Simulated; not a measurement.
**Molecular dynamics, with input and output: GeH₂Cl₂F₂ (part 1 of 4)**

System: GeH₂Cl₂F₂.
Method: RKS B3LYP/def2-SVP.

It belongs to a series of runs on one base structure; here: dynamics from the highest image of the converged band. Figures and captions count atoms from 1; the log counts them from 0 in places.

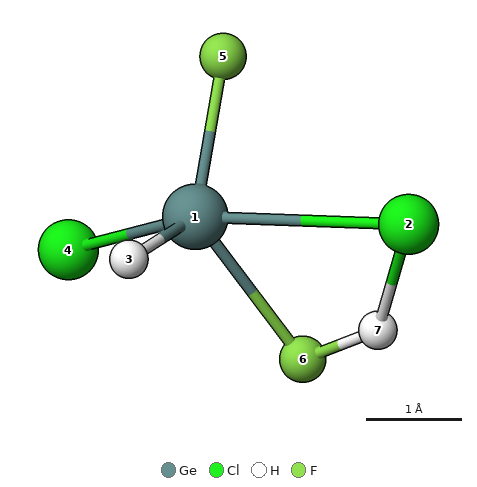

The structure as given in the input (ball-and-stick view, seen at a tilt; atoms are numbered from 1 in the order of the input). Sticks mark near contacts. Bond lengths as drawn: Cl–Ge 2.16 to 2.52 Å, Cl–H 1.62 Å, F–Ge 1.73 to 2.00 Å, F–H 1.10 Å and Ge–H 1.52 Å.

Input:
```yaml
crystal:
  periodic: [false, false, false]
  atoms:
    - { symbol: Ge, position_ang: [0.063814, 0.253116, -0.069699] }
    - { symbol: Cl, position_ang: [0.729228, -0.315387, 2.288304] }
    - { symbol: H, position_ang: [1.439462, -0.141633, -0.590949] }
    - { symbol: Cl, position_ang: [-0.900032, 1.492932, -1.558362] }
    - { symbol: F, position_ang: [-1.15278, -0.96823, 0.0828] }
    - { symbol: F, position_ang: [0.231082, 1.891075, 1.071128] }
    - { symbol: H, position_ang: [0.511323, 1.245727, 1.913678] }
basis:
  gaussian: { orbitals: def2-SVP }
hamiltonian:
  xc: b3lyp
md:
  timestep: 0.5
  n_steps: 200
  ensemble: nve
  temperature: 100.0
  initial_velocities: maxwell_boltzmann
  seed: 2763
```

Hardware: 2 threads of Arm Neoverse V1, 24 GiB of memory available, shared host.

Launched with:
```bash
dft run input.yaml --threads 2 --pin off --max-ram 3072MiB --backend cpu --events-out ev --progress --plain --runs-dir out
```

What the program printed:
```
Engine: dft, aarch64-unknown-linux-gnu
Functional definition: B3LYP
  parameter a0 = 0.2
  parameter ax = 0.72
  parameter ac = 0.81
  exchange = (1 - a0 - ax)*slater_x + ax*b88_x + a0*exact_x
  correlation = (1 - ac)*vwn_rpa_c + ac*lyp_c
1067 factors; integrals over basis functions are off by at most 2.9e-4 eV
mean field evaluation 1: about -87011.2107 eV, gradient 4.6e1 eV
mean field evaluation 2: about -87003.1952 eV, gradient 8.7e1 eV
mean field evaluation 4: about -87014.6487 eV, gradient 2.7e0 eV
mean field evaluation 8: about -87014.6768 eV, gradient 2.0e-1 eV
mean field evaluation 16: about -87014.6768 eV, gradient 4.0e-5 eV
mean field -87014.67684078 eV, -3197.7303932322 hartree, gradient 4.0e-5 eV, S^2 0.000000; 0 other end points of the search recorded, 0 dependent functions left out
the calculation of the forces begins
reference -87014.67706099 eV, -3197.7304013250 hartree; 43, 43 occupied and 63, 63 virtual orbitals, 1067 factors
md step     0: t =     0.00 fs  T =   100.0 K  F+E_penalty+E_count = -87014.67684078 eV  E_kin = 0.064630 eV  conserved = -87014.61221078 eV  (27 SCF iters)
these checks for a lower state are left out or cut short: starts, cluster_reference, orbital_swaps, neighbouring_geometries, increment
1067 factors; integrals over basis functions are off by at most 2.9e-4 eV
mean field -87014.67626394 eV, -3197.7303720338 hartree, gradient 8.6e-6 eV, S^2 0.000000; 0 other end points of the search recorded, 0 dependent functions left out
the calculation of the forces begins
reference -87014.67648401 eV, -3197.7303801214 hartree; 43, 43 occupied and 63, 63 virtual orbitals, 1067 factors
md step     1: t =     0.50 fs  T =    99.1 K  F+E_penalty+E_count = -87014.67626394 eV  E_kin = 0.064053 eV  conserved = -87014.61221081 eV  (25 SCF iters)
[... from here on the SCF iterations and repeated set-up lines of each step are left out, up to the last step ...]
md step     2: t =     1.00 fs  T =    96.3 K  F+E_penalty+E_count = -87014.67444421 eV  E_kin = 0.062241 eV  conserved = -87014.61220305 eV  (25 SCF iters)
md step     3: t =     1.50 fs  T =    91.8 K  F+E_penalty+E_count = -87014.67152023 eV  E_kin = 0.059333 eV  conserved = -87014.61218731 eV  (24 SCF iters)
md step     4: t =     2.00 fs  T =    86.0 K  F+E_penalty+E_count = -87014.66775409 eV  E_kin = 0.055589 eV  conserved = -87014.61216477 eV  (24 SCF iters)
md step     5: t =     2.50 fs  T =    79.5 K  F+E_penalty+E_count = -87014.66351299 eV  E_kin = 0.051375 eV  conserved = -87014.61213764 eV  (24 SCF iters)
md step     6: t =     3.00 fs  T =    72.9 K  F+E_penalty+E_count = -87014.65923279 eV  E_kin = 0.047123 eV  conserved = -87014.61210932 eV  (25 SCF iters)
md step     7: t =     3.50 fs  T =    67.0 K  F+E_penalty+E_count = -87014.65536496 eV  E_kin = 0.043281 eV  conserved = -87014.61208378 eV  (24 SCF iters)
md step     8: t =     4.00 fs  T =    62.3 K  F+E_penalty+E_count = -87014.65231464 eV  E_kin = 0.040250 eV  conserved = -87014.61206488 eV  (24 SCF iters)
md step     9: t =     4.50 fs  T =    59.3 K  F+E_penalty+E_count = -87014.65038130 eV  E_kin = 0.038326 eV  conserved = -87014.61205543 eV  (24 SCF iters)
md step    10: t =     5.00 fs  T =    58.3 K  F+E_penalty+E_count = -87014.64971501 eV  E_kin = 0.037658 eV  conserved = -87014.61205656 eV  (24 SCF iters)
md step    11: t =     5.50 fs  T =    59.2 K  F+E_penalty+E_count = -87014.65029866 eV  E_kin = 0.038231 eV  conserved = -87014.61206747 eV  (24 SCF iters)
md step    12: t =     6.00 fs  T =    61.7 K  F+E_penalty+E_count = -87014.65195969 eV  E_kin = 0.039874 eV  conserved = -87014.61208569 eV  (24 SCF iters)
md step    13: t =     6.50 fs  T =    65.4 K  F+E_penalty+E_count = -87014.65440722 eV  E_kin = 0.042299 eV  conserved = -87014.61210779 eV  (24 SCF iters)
md step    14: t =     7.00 fs  T =    69.9 K  F+E_penalty+E_count = -87014.65728435 eV  E_kin = 0.045154 eV  conserved = -87014.61213023 eV  (24 SCF iters)
md step    15: t =     7.50 fs  T =    74.4 K  F+E_penalty+E_count = -87014.66022318 eV  E_kin = 0.048073 eV  conserved = -87014.61215001 eV  (25 SCF iters)
md step    16: t =     8.00 fs  T =    78.5 K  F+E_penalty+E_count = -87014.66289204 eV  E_kin = 0.050727 eV  conserved = -87014.61216508 eV  (31 SCF iters)
md step    17: t =     8.50 fs  T =    81.8 K  F+E_penalty+E_count = -87014.66502873 eV  E_kin = 0.052854 eV  conserved = -87014.61217452 eV  (31 SCF iters)
md step    18: t =     9.00 fs  T =    84.0 K  F+E_penalty+E_count = -87014.66645773 eV  E_kin = 0.054280 eV  conserved = -87014.61217803 eV  (31 SCF iters)
md step    19: t =     9.50 fs  T =    85.0 K  F+E_penalty+E_count = -87014.66709443 eV  E_kin = 0.054918 eV  conserved = -87014.61217619 eV  (31 SCF iters)
md step    20: t =    10.00 fs  T =    84.7 K  F+E_penalty+E_count = -87014.66693857 eV  E_kin = 0.054769 eV  conserved = -87014.61216995 eV  (28 SCF iters)
md step    21: t =    10.50 fs  T =    83.4 K  F+E_penalty+E_count = -87014.66606138 eV  E_kin = 0.053901 eV  conserved = -87014.61216038 eV  (31 SCF iters)
md step    22: t =    11.00 fs  T =    81.1 K  F+E_penalty+E_count = -87014.66458980 eV  E_kin = 0.052441 eV  conserved = -87014.61214852 eV  (31 SCF iters)
md step    23: t =    11.50 fs  T =    78.2 K  F+E_penalty+E_count = -87014.66268993 eV  E_kin = 0.050554 eV  conserved = -87014.61213544 eV  (31 SCF iters)
md step    24: t =    12.00 fs  T =    74.9 K  F+E_penalty+E_count = -87014.66055122 eV  E_kin = 0.048429 eV  conserved = -87014.61212264 eV  (31 SCF iters)
md step    25: t =    12.50 fs  T =    71.6 K  F+E_penalty+E_count = -87014.65836952 eV  E_kin = 0.046260 eV  conserved = -87014.61210974 eV  (25 SCF iters)
md step    26: t =    13.00 fs  T =    68.5 K  F+E_penalty+E_count = -87014.65633755 eV  E_kin = 0.044239 eV  conserved = -87014.61209811 eV  (25 SCF iters)
md step    27: t =    13.50 fs  T =    65.8 K  F+E_penalty+E_count = -87014.65463079 eV  E_kin = 0.042542 eV  conserved = -87014.61208830 eV  (25 SCF iters)
md step    28: t =    14.00 fs  T =    63.9 K  F+E_penalty+E_count = -87014.65339886 eV  E_kin = 0.041318 eV  conserved = -87014.61208069 eV  (25 SCF iters)
md step    29: t =    14.50 fs  T =    62.9 K  F+E_penalty+E_count = -87014.65275828 eV  E_kin = 0.040683 eV  conserved = -87014.61207565 eV  (25 SCF iters)
md step    30: t =    15.00 fs  T =    63.0 K  F+E_penalty+E_count = -87014.65278681 eV  E_kin = 0.040713 eV  conserved = -87014.61207337 eV  (25 SCF iters)
md step    31: t =    15.50 fs  T =    64.1 K  F+E_penalty+E_count = -87014.65352020 eV  E_kin = 0.041446 eV  conserved = -87014.61207391 eV  (25 SCF iters)
md step    32: t =    16.00 fs  T =    66.3 K  F+E_penalty+E_count = -87014.65495099 eV  E_kin = 0.042874 eV  conserved = -87014.61207721 eV  (25 SCF iters)
md step    33: t =    16.50 fs  T =    69.5 K  F+E_penalty+E_count = -87014.65702964 eV  E_kin = 0.044946 eV  conserved = -87014.61208318 eV  (25 SCF iters)
md step    34: t =    17.00 fs  T =    73.6 K  F+E_penalty+E_count = -87014.65966738 eV  E_kin = 0.047576 eV  conserved = -87014.61209123 eV  (26 SCF iters)
md step    35: t =    17.50 fs  T =    78.4 K  F+E_penalty+E_count = -87014.66274263 eV  E_kin = 0.050642 eV  conserved = -87014.61210097 eV  (26 SCF iters)
md step    36: t =    18.00 fs  T =    83.5 K  F+E_penalty+E_count = -87014.66610846 eV  E_kin = 0.053997 eV  conserved = -87014.61211178 eV  (26 SCF iters)
md step    37: t =    18.50 fs  T =    88.9 K  F+E_penalty+E_count = -87014.66960302 eV  E_kin = 0.057480 eV  conserved = -87014.61212289 eV  (26 SCF iters)
md step    38: t =    19.00 fs  T =    94.3 K  F+E_penalty+E_count = -87014.67306178 eV  E_kin = 0.060928 eV  conserved = -87014.61213351 eV  (25 SCF iters)
md step    39: t =    19.50 fs  T =    99.3 K  F+E_penalty+E_count = -87014.67633086 eV  E_kin = 0.064188 eV  conserved = -87014.61214256 eV  (25 SCF iters)
md step    40: t =    20.00 fs  T =   103.9 K  F+E_penalty+E_count = -87014.67928200 eV  E_kin = 0.067133 eV  conserved = -87014.61214924 eV  (25 SCF iters)
md step    41: t =    20.50 fs  T =   107.8 K  F+E_penalty+E_count = -87014.68182662 eV  E_kin = 0.069674 eV  conserved = -87014.61215305 eV  (25 SCF iters)
md step    42: t =    21.00 fs  T =   111.1 K  F+E_penalty+E_count = -87014.68392740 eV  E_kin = 0.071775 eV  conserved = -87014.61215288 eV  (28 SCF iters)
md step    43: t =    21.50 fs  T =   113.7 K  F+E_penalty+E_count = -87014.68560861 eV  E_kin = 0.073460 eV  conserved = -87014.61214833 eV  (25 SCF iters)
md step    44: t =    22.00 fs  T =   115.8 K  F+E_penalty+E_count = -87014.68696055 eV  E_kin = 0.074821 eV  conserved = -87014.61213968 eV  (26 SCF iters)
md step    45: t =    22.50 fs  T =   117.6 K  F+E_penalty+E_count = -87014.68813655 eV  E_kin = 0.076009 eV  conserved = -87014.61212756 eV  (26 SCF iters)
md step    46: t =    23.00 fs  T =   119.5 K  F+E_penalty+E_count = -87014.68934281 eV  E_kin = 0.077230 eV  conserved = -87014.61211309 eV  (26 SCF iters)
md step    47: t =    23.50 fs  T =   121.8 K  F+E_penalty+E_count = -87014.69081971 eV  E_kin = 0.078722 eV  conserved = -87014.61209795 eV  (25 SCF iters)
md step    48: t =    24.00 fs  T =   124.9 K  F+E_penalty+E_count = -87014.69281549 eV  E_kin = 0.080731 eV  conserved = -87014.61208407 eV  (24 SCF iters)
md step    49: t =    24.50 fs  T =   129.2 K  F+E_penalty+E_count = -87014.69555549 eV  E_kin = 0.083482 eV  conserved = -87014.61207346 eV  (25 SCF iters)
md step    50: t =    25.00 fs  T =   134.8 K  F+E_penalty+E_count = -87014.69921095 eV  E_kin = 0.087143 eV  conserved = -87014.61206780 eV  (25 SCF iters)
md step    51: t =    25.50 fs  T =   142.0 K  F+E_penalty+E_count = -87014.70387289 eV  E_kin = 0.091805 eV  conserved = -87014.61206819 eV  (25 SCF iters)
md step    52: t =    26.00 fs  T =   150.8 K  F+E_penalty+E_count = -87014.70953606 eV  E_kin = 0.097461 eV  conserved = -87014.61207478 eV  (25 SCF iters)
md step    53: t =    26.50 fs  T =   160.9 K  F+E_penalty+E_count = -87014.71609694 eV  E_kin = 0.104010 eV  conserved = -87014.61208673 eV  (25 SCF iters)
md step    54: t =    27.00 fs  T =   172.2 K  F+E_penalty+E_count = -87014.72336673 eV  E_kin = 0.111264 eV  conserved = -87014.61210242 eV  (25 SCF iters)
md step    55: t =    27.50 fs  T =   184.1 K  F+E_penalty+E_count = -87014.73109742 eV  E_kin = 0.118978 eV  conserved = -87014.61211963 eV  (25 SCF iters)
md step    56: t =    28.00 fs  T =   196.3 K  F+E_penalty+E_count = -87014.73901657 eV  E_kin = 0.126881 eV  conserved = -87014.61213589 eV  (25 SCF iters)
md step    57: t =    28.50 fs  T =   208.4 K  F+E_penalty+E_count = -87014.74686555 eV  E_kin = 0.134716 eV  conserved = -87014.61214915 eV  (25 SCF iters)
md step    58: t =    29.00 fs  T =   220.1 K  F+E_penalty+E_count = -87014.75443406 eV  E_kin = 0.142277 eV  conserved = -87014.61215755 eV  (24 SCF iters)
md step    59: t =    29.50 fs  T =   231.2 K  F+E_penalty+E_count = -87014.76158859 eV  E_kin = 0.149428 eV  conserved = -87014.61216023 eV  (24 SCF iters)
md step    60: t =    30.00 fs  T =   241.6 K  F+E_penalty+E_count = -87014.76828920 eV  E_kin = 0.156133 eV  conserved = -87014.61215661 eV  (24 SCF iters)
md step    61: t =    30.50 fs  T =   251.4 K  F+E_penalty+E_count = -87014.77459606 eV  E_kin = 0.162449 eV  conserved = -87014.61214685 eV  (24 SCF iters)
md step    62: t =    31.00 fs  T =   260.8 K  F+E_penalty+E_count = -87014.78066492 eV  E_kin = 0.168533 eV  conserved = -87014.61213205 eV  (24 SCF iters)
md step    63: t =    31.50 fs  T =   270.2 K  F+E_penalty+E_count = -87014.78673150 eV  E_kin = 0.174618 eV  conserved = -87014.61211368 eV  (25 SCF iters)
md step    64: t =    32.00 fs  T =   280.0 K  F+E_penalty+E_count = -87014.79308821 eV  E_kin = 0.180995 eV  conserved = -87014.61209368 eV  (25 SCF iters)
md step    65: t =    32.50 fs  T =   290.9 K  F+E_penalty+E_count = -87014.80005341 eV  E_kin = 0.187979 eV  conserved = -87014.61207437 eV  (28 SCF iters)
md step    66: t =    33.00 fs  T =   303.1 K  F+E_penalty+E_count = -87014.80793511 eV  E_kin = 0.195877 eV  conserved = -87014.61205827 eV  (25 SCF iters)
md step    67: t =    33.50 fs  T =   317.1 K  F+E_penalty+E_count = -87014.81699005 eV  E_kin = 0.204942 eV  conserved = -87014.61204756 eV  (25 SCF iters)
md step    68: t =    34.00 fs  T =   333.2 K  F+E_penalty+E_count = -87014.82738369 eV  E_kin = 0.215337 eV  conserved = -87014.61204621 eV  (31 SCF iters)
md step    69: t =    34.50 fs  T =   351.4 K  F+E_penalty+E_count = -87014.83914567 eV  E_kin = 0.227089 eV  conserved = -87014.61205646 eV  (31 SCF iters)
md step    70: t =    35.00 fs  T =   371.4 K  F+E_penalty+E_count = -87014.85213578 eV  E_kin = 0.240057 eV  conserved = -87014.61207906 eV  (31 SCF iters)
md step    71: t =    35.50 fs  T =   392.9 K  F+E_penalty+E_count = -87014.86602584 eV  E_kin = 0.253911 eV  conserved = -87014.61211467 eV  (31 SCF iters)
md step    72: t =    36.00 fs  T =   414.9 K  F+E_penalty+E_count = -87014.88030338 eV  E_kin = 0.268143 eV  conserved = -87014.61216075 eV  (31 SCF iters)
md step    73: t =    36.50 fs  T =   436.5 K  F+E_penalty+E_count = -87014.89431657 eV  E_kin = 0.282106 eV  conserved = -87014.61221045 eV  (31 SCF iters)
md step    74: t =    37.00 fs  T =   456.6 K  F+E_penalty+E_count = -87014.90737286 eV  E_kin = 0.295118 eV  conserved = -87014.61225483 eV  (31 SCF iters)
md step    75: t =    37.50 fs  T =   474.4 K  F+E_penalty+E_count = -87014.91888547 eV  E_kin = 0.306604 eV  conserved = -87014.61228187 eV  (31 SCF iters)
md step    76: t =    38.00 fs  T =   489.4 K  F+E_penalty+E_count = -87014.92855529 eV  E_kin = 0.316276 eV  conserved = -87014.61227974 eV  (30 SCF iters)
md step    77: t =    38.50 fs  T =   501.8 K  F+E_penalty+E_count = -87014.93653796 eV  E_kin = 0.324295 eV  conserved = -87014.61224270 eV  (31 SCF iters)
md step    78: t =    39.00 fs  T =   512.7 K  F+E_penalty+E_count = -87014.94351839 eV  E_kin = 0.331343 eV  conserved = -87014.61217554 eV  (31 SCF iters)
md step    79: t =    39.50 fs  T =   523.8 K  F+E_penalty+E_count = -87014.95062029 eV  E_kin = 0.338524 eV  conserved = -87014.61209647 eV  (31 SCF iters)
md step    80: t =    40.00 fs  T =   537.0 K  F+E_penalty+E_count = -87014.95911889 eV  E_kin = 0.347086 eV  conserved = -87014.61203259 eV  (31 SCF iters)
md step    81: t =    40.50 fs  T =   553.9 K  F+E_penalty+E_count = -87014.97002274 eV  E_kin = 0.358012 eV  conserved = -87014.61201085 eV  (30 SCF iters)
md step    82: t =    41.00 fs  T =   575.0 K  F+E_penalty+E_count = -87014.98367527 eV  E_kin = 0.371632 eV  conserved = -87014.61204361 eV  (31 SCF iters)
md step    83: t =    41.50 fs  T =   599.5 K  F+E_penalty+E_count = -87014.99956669 eV  E_kin = 0.387443 eV  conserved = -87014.61212364 eV  (31 SCF iters)
md step    84: t =    42.00 fs  T =   625.4 K  F+E_penalty+E_count = -87015.01645312 eV  E_kin = 0.404228 eV  conserved = -87014.61222550 eV  (27 SCF iters)
md step    85: t =    42.50 fs  T =   650.5 K  F+E_penalty+E_count = -87015.03274674 eV  E_kin = 0.420429 eV  conserved = -87014.61231759 eV  (31 SCF iters)
md step    86: t =    43.00 fs  T =   672.5 K  F+E_penalty+E_count = -87015.04700686 eV  E_kin = 0.434633 eV  conserved = -87014.61237356 eV  (31 SCF iters)
md step    87: t =    43.50 fs  T =   690.0 K  F+E_penalty+E_count = -87015.05834516 eV  E_kin = 0.445964 eV  conserved = -87014.61238163 eV  (31 SCF iters)
md step    88: t =    44.00 fs  T =   702.9 K  F+E_penalty+E_count = -87015.06661814 eV  E_kin = 0.454273 eV  conserved = -87014.61234481 eV  (30 SCF iters)
md step    89: t =    44.50 fs  T =   711.9 K  F+E_penalty+E_count = -87015.07239119 eV  E_kin = 0.460115 eV  conserved = -87014.61227654 eV  (30 SCF iters)
md step    90: t =    45.00 fs  T =   718.8 K  F+E_penalty+E_count = -87015.07673464 eV  E_kin = 0.464539 eV  conserved = -87014.61219568 eV  (31 SCF iters)
md step    91: t =    45.50 fs  T =   725.4 K  F+E_penalty+E_count = -87015.08093478 eV  E_kin = 0.468816 eV  conserved = -87014.61211921 eV  (31 SCF iters)
md step    92: t =    46.00 fs  T =   733.6 K  F+E_penalty+E_count = -87015.08620633 eV  E_kin = 0.474143 eV  conserved = -87014.61206337 eV  (31 SCF iters)
md step    93: t =    46.50 fs  T =   744.9 K  F+E_penalty+E_count = -87015.09344221 eV  E_kin = 0.481403 eV  conserved = -87014.61203878 eV  (31 SCF iters)
md step    94: t =    47.00 fs  T =   759.7 K  F+E_penalty+E_count = -87015.10303990 eV  E_kin = 0.490989 eV  conserved = -87014.61205095 eV  (31 SCF iters)
md step    95: t =    47.50 fs  T =   777.8 K  F+E_penalty+E_count = -87015.11481360 eV  E_kin = 0.502714 eV  conserved = -87014.61209931 eV  (31 SCF iters)
md step    96: t =    48.00 fs  T =   798.1 K  F+E_penalty+E_count = -87015.12800691 eV  E_kin = 0.515830 eV  conserved = -87014.61217669 eV  (31 SCF iters)
md step    97: t =    48.50 fs  T =   818.7 K  F+E_penalty+E_count = -87015.14141688 eV  E_kin = 0.529149 eV  conserved = -87014.61226752 eV  (31 SCF iters)
md step    98: t =    49.00 fs  T =   837.5 K  F+E_penalty+E_count = -87015.15364123 eV  E_kin = 0.541291 eV  conserved = -87014.61235007 eV  (31 SCF iters)
md step    99: t =    49.50 fs  T =   852.6 K  F+E_penalty+E_count = -87015.16342837 eV  E_kin = 0.551030 eV  conserved = -87014.61239865 eV  (31 SCF iters)
md step   100: t =    50.00 fs  T =   862.9 K  F+E_penalty+E_count = -87015.17008129 eV  E_kin = 0.557685 eV  conserved = -87014.61239636 eV  (31 SCF iters)
md step   101: t =    50.50 fs  T =   868.7 K  F+E_penalty+E_count = -87015.17376617 eV  E_kin = 0.561441 eV  conserved = -87014.61232506 eV  (31 SCF iters)
md step   102: t =    51.00 fs  T =   871.8 K  F+E_penalty+E_count = -87015.17564685 eV  E_kin = 0.563441 eV  conserved = -87014.61220543 eV  (27 SCF iters)
md step   103: t =    51.50 fs  T =   875.0 K  F+E_penalty+E_count = -87015.17761138 eV  E_kin = 0.565536 eV  conserved = -87014.61207570 eV  (31 SCF iters)
md step   104: t =    52.00 fs  T =   881.5 K  F+E_penalty+E_count = -87015.18167420 eV  E_kin = 0.569689 eV  conserved = -87014.61198569 eV  (31 SCF iters)
md step   105: t =    52.50 fs  T =   893.2 K  F+E_penalty+E_count = -87015.18922625 eV  E_kin = 0.577248 eV  conserved = -87014.61197859 eV  (24 SCF iters)
```

The B3LYP/def2-SVP dynamics run behind this (7 atoms in its input) took 10 min on 2 threads of Arm Neoverse V1. The machine was shared, and the program was a development build.
